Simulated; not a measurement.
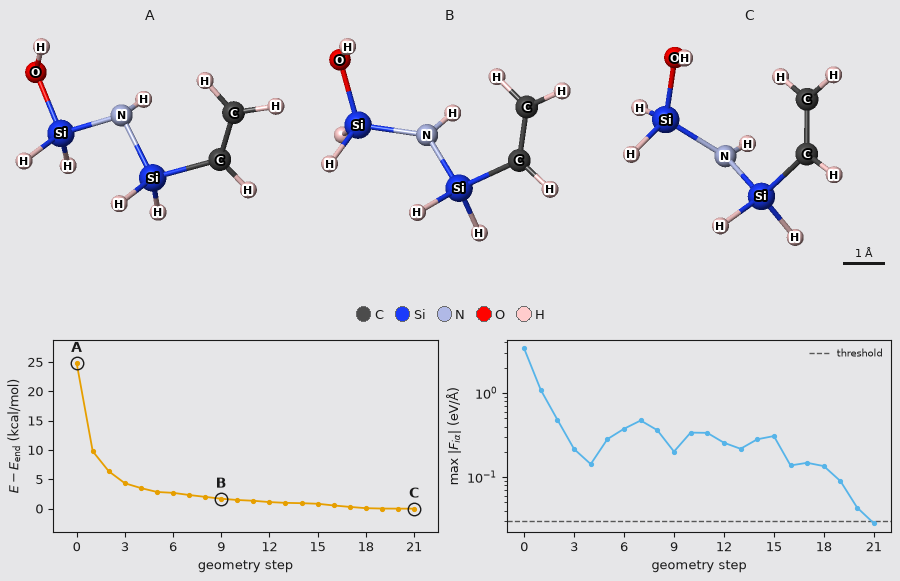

Frames of a relaxation of C₂H₉NOSi₂ (coarse preliminary run), marked on the history of the run. A ball-and-stick model, seen at a tilt.

The start comes from a force field.

The calculation used RKS PBE-D4/def2-SVP. Settings: force threshold 0.03 eV/Å; at most 200 steps.

> What happens along the run?

An H atom moves most after the best rigid fit: 1.73 Å. By element the largest moves are H 1.73 Å, O 1.52 Å, N 1.34 Å, C 0.87 Å, Si 0.54 Å. Among the contacts that change: Si–Si 2.750 → 3.147 Å, C–H 1.047 → 1.108 Å, H–Si 1.455 → 1.507 Å, N–Si 1.700 → 1.749 Å. Among the angles between lasting bonds that change: Si–N–Si 104.6° → 127.7°, N–Si–O 100.2° → 114.7°, Si–N–H 107.0° → 114.8°. Among other motions, groups turn about O–Si by about 30°, C–Si by about 25°. The energy falls by 24.8 kcal/mol in 21 geometry steps. The largest force component goes from 3.4 to 0.028 eV/Å. The run took about 110 core-seconds on a shared host. From step 0 to 9: an H atom moves most (1.01 Å), energy −23.1 kcal/mol. From step 9 to 21: an H atom moves most (1.13 Å), energy −1.70 kcal/mol.

Hardware used: 2 threads of AMD EPYC 7R13. The machine was shared with other jobs. The program was a development build.
